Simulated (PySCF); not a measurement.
## Run report: C4H7NSi, NMR shielding calculation

The run: NMR shielding calculation of C4H7NSi. Method and program: GIAO B3LYP/pcSseg-1 NMR shielding, non-relativistic, gas phase (PySCF 2.14.0).

The geometry comes from this level: GFN2-xTB. It belongs to a series of runs on one base structure; here: B3LYP/pcSseg-1; guess vsap. Figures and captions count atoms from 1; the log counts them from 0 in places.

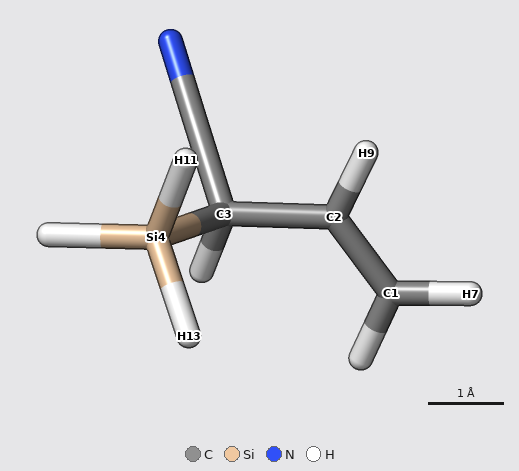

*The structure (stick view, seen at a tilt; atoms are numbered from 1 in the order of the input).*

**Summary**

```csv
quantity,value
outcome,converged
total energy,−500.828942 hartree
HOMO,−7.65 eV
LUMO,−0.70 eV
dipole moment,4.00 D
"isotropic shielding, C",39.9 to 161.1 ppm
"isotropic shielding, Si",393.2 ppm
"isotropic shielding, N",−35.4 ppm
"isotropic shielding, H",25.8 to 29.1 ppm
hardware,"1 CPU thread, shared host"
wall time,17 s
peak memory,0.66 GiB
```

**Remarks**

Settings chosen away from the usual ones: B3LYP/pcSseg-1; guess vsap.

**The input**
```
{"job": {"kind": "nmr", "xc": "B3LYP", "basis": "pcSseg-1", "pop": false, "scf": {"guess": "vsap"}}, "charge": 0, "multiplicity": 1}
C     -2.068138    -0.220111    -0.529400
C     -0.891974     0.379063    -0.562763
C      0.118668     0.289956     0.534370
Si     1.533157    -0.924978     0.021259
C      0.694067     1.571172     0.803873
N      1.168730     2.594386     0.999835
H     -2.764677    -0.147460    -1.346239
H     -2.383385    -0.805716     0.319299
H     -0.593129     0.965582    -1.421414
H     -0.349116    -0.079159     1.452528
H      2.161134    -0.413825    -1.193474
H      2.486444    -0.996473     1.125447
H      0.883830    -2.211950    -0.221048
```

The first line tells a small driver script what to run in PySCF; the rest is the geometry in Å.

Launch command:
```bash
OMP_NUM_THREADS=1 python <driver script> task.json out
```

**The program's output**
```
final grid: 105360 points
cycle   1  E = -497.7195716265  dE =  1.990e+00  |g| = 3.213e+00  |ddm| = 6.606e+00
cycle   2  E = -480.7149625859  dE =  1.700e+01  |g| = 8.169e+00  |ddm| = 1.164e+01
cycle   3  E = -500.5491807338  dE = -1.983e+01  |g| = 1.002e+00  |ddm| = 9.421e+00
cycle   4  E = -500.7656062436  dE = -2.164e-01  |g| = 5.254e-01  |ddm| = 1.184e+00
cycle   5  E = -500.8203648094  dE = -5.476e-02  |g| = 1.822e-01  |ddm| = 4.421e-01
cycle   6  E = -500.8242780138  dE = -3.913e-03  |g| = 1.448e-01  |ddm| = 2.262e-01
cycle   7  E = -500.8288242362  dE = -4.546e-03  |g| = 2.077e-02  |ddm| = 1.118e-01
cycle   8  E = -500.8289338693  dE = -1.096e-04  |g| = 5.761e-03  |ddm| = 2.746e-02
cycle   9  E = -500.8289413991  dE = -7.530e-06  |g| = 6.441e-04  |ddm| = 5.681e-03
cycle  10  E = -500.8289414896  dE = -9.046e-08  |g| = 2.364e-04  |ddm| = 9.053e-04
cycle  11  E = -500.8289415015  dE = -1.189e-08  |g| = 9.498e-05  |ddm| = 3.181e-04
cycle  12  E = -500.8289415036  dE = -2.151e-09  |g| = 2.923e-05  |ddm| = 9.382e-05
cycle  13  E = -500.8289415038  dE = -2.016e-10  |g| = 5.295e-06  |ddm| = 3.160e-05
converged SCF energy = -500.8289415038

GIAO shielding tensors (ppm)
atom      isotropic    diamagn.    paramagn.     s11        s22        s33       span
  0 C       58.850     253.001    -194.151    -53.582     76.341    153.792    207.374
  1 C       39.943     255.837    -215.893    -79.228     54.455    144.603    223.831
  2 C      161.102     251.582     -90.481    147.716    156.413    179.175     31.459
  3 Si     393.195     879.225    -486.030    355.872    381.918    441.795     85.923
  4 C       60.096     260.123    -200.027    -58.063    -55.830    294.183    352.247
  5 N      -35.385     341.702    -377.086   -208.580   -180.859    283.286    491.866
  6 H       26.506      29.317      -2.811     23.557     25.557     30.404      6.847
  7 H       26.491      31.625      -5.134     22.863     25.838     30.773      7.910
  8 H       25.829      32.098      -6.269     23.825     24.877     28.785      4.960
  9 H       29.129      31.319      -2.190     25.915     28.381     33.090      7.175
 10 H       27.863      29.394      -1.530     24.896     26.585     32.109      7.213
 11 H       27.628      28.865      -1.237     24.476     25.678     32.729      8.253
 12 H       28.121      29.466      -1.345     24.879     26.567     32.915      8.036
```

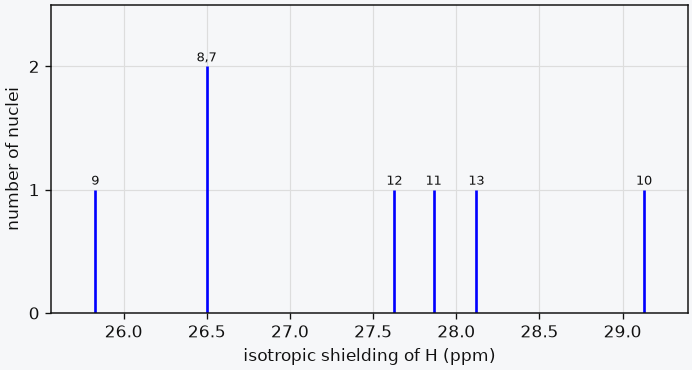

*Isotropic shieldings of the hydrogen nuclei in this fixed geometry, labelled by atom number; shielding grows to the right, so chemical shift grows to the left.*

The least shielded is H9 (25.8 ppm), the most shielded H10 (29.1 ppm).

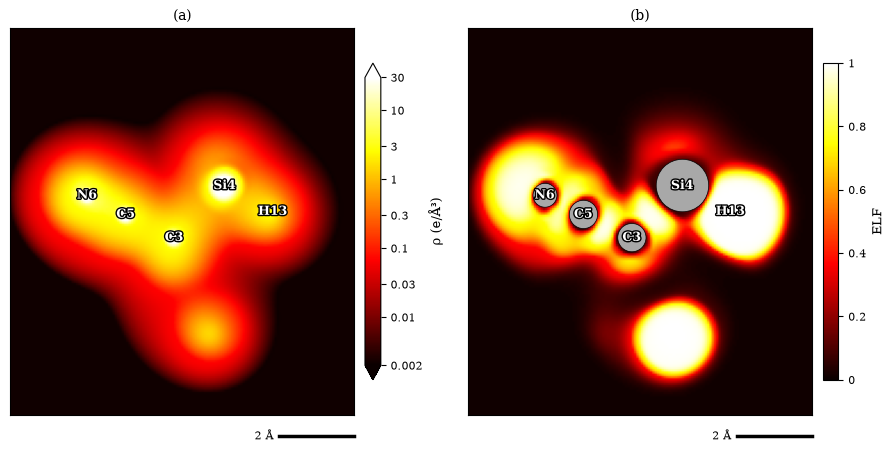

*(a) electron density; (b) ELF on the plane of atoms C3, Si4 and H13. Grey discs, where drawn, cover atomic cores.*

Atoms in the plane: C, Si, N and H. C–N (1.14 Å): ρ is about 3.6 e/Å³ halfway; the ELF peaks at about 0.85 between the atoms; a double or triple bond. C–Si (1.93 Å): ρ is about 0.86 e/Å³ halfway; the ELF peaks at about 0.95 between the atoms, which marks localised, shared-pair bonding. C–C (1.43 Å): ρ is about 1.9 e/Å³ halfway; the ELF peaks at about 0.95 between the atoms, which marks a covalent bond. Si–H (1.46 Å): ρ is about 0.82 e/Å³ halfway; the ELF climbs to about 1 towards the hydrogen, as it does in any bond to H.

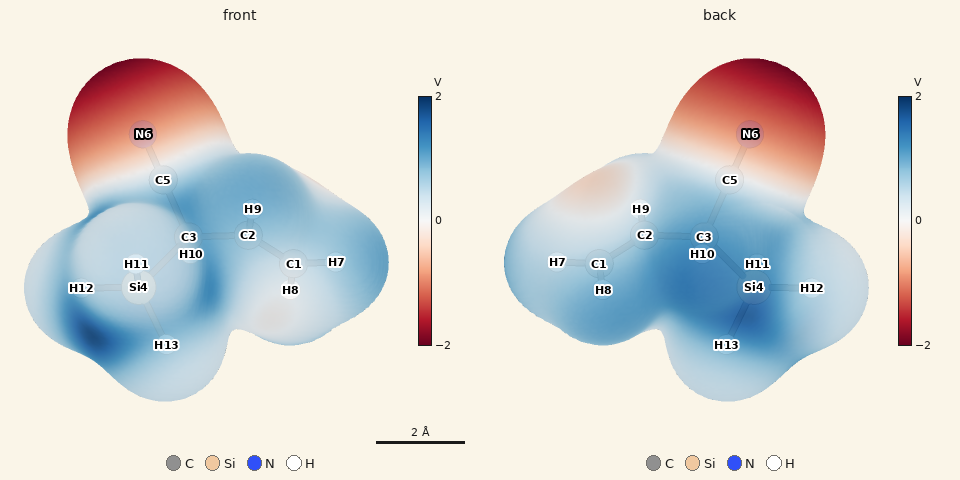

*The molecular electrostatic potential painted on the density surface at 0.002 e/bohr³, seen at a tilt and from behind; red is negative and blue positive.*

Its dipole moment is 4.00 D.

Hardware: one thread of Arm Neoverse V2. The machine was shared with other jobs.
